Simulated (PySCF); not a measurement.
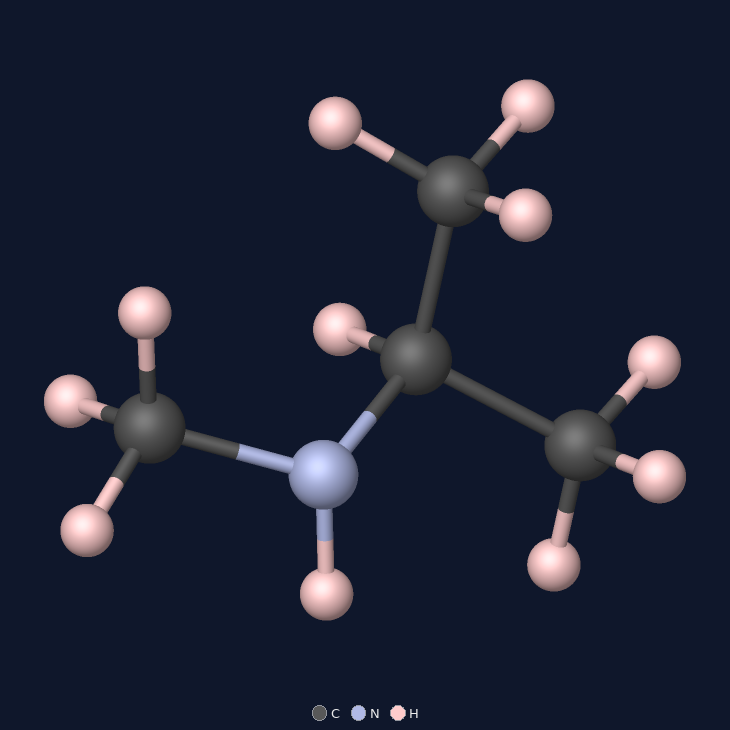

Source: calculation with PySCF.

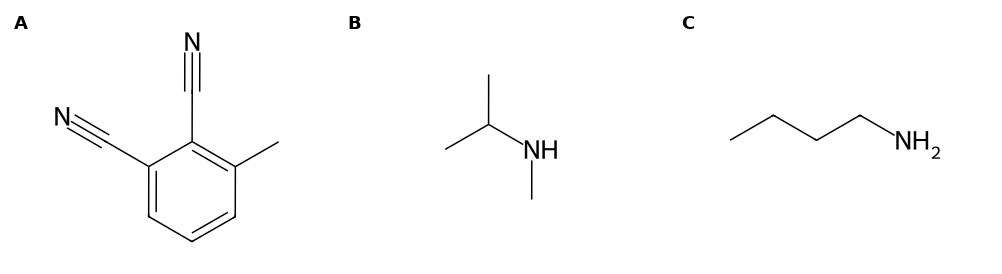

> The first picture shows one of the molecules drawn in the second. Which?

B, `CNC(C)C`.

Run times: 3 timed runs behind this (inputs of 16 to 17 atoms) needed 21 to 89 s of wall time each, on one thread (processor not recorded).
